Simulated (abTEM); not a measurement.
# Intensity of 011 against tilt in NiSi

NiSi in the orthorhombic space group Pnma; a = 5.168 Å, b = 3.382 Å and c = 5.644 Å. A beam of 300 keV electrons is tilted in steps through the Bragg condition of 011 (1.0 on the axis, a tilt of 3.39 mrad), in a multislice simulation (abTEM) with the atoms at rest. It is also turned 37 mrad off the zone axis [100], so that at the Bragg condition 79 % or more of the intensity stays in the row of reflections through the direct beam and 011.

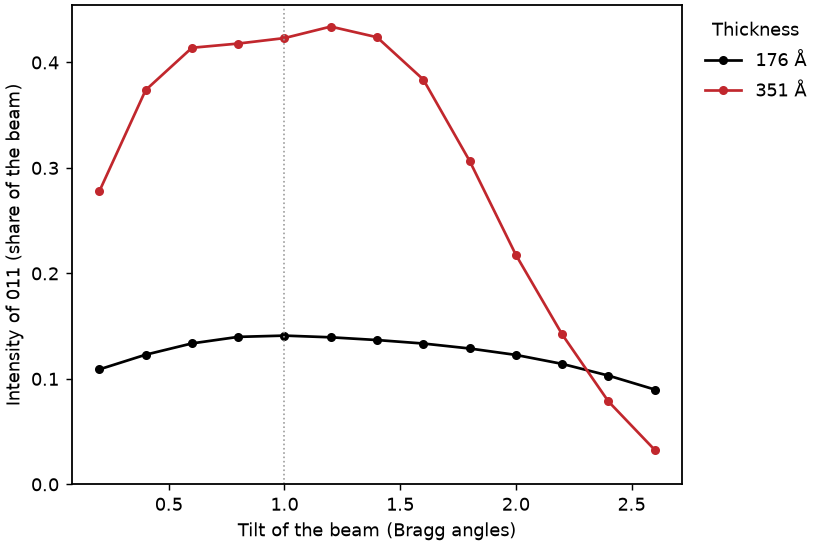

Behind 176 Å the curve is a single broad hump of 14 %. Behind 351 Å the highest value shown is 43 %, at 1.2 Bragg angles. The potential includes the change by bonding. With free atoms alone the curve for 351 Å would differ by up to 10 % of its highest value; such differences let electron diffraction measure bonding.

Run time: 50 s on 1 thread of Arm Neoverse N1, shared host (abTEM, rocking curves, SiNi).
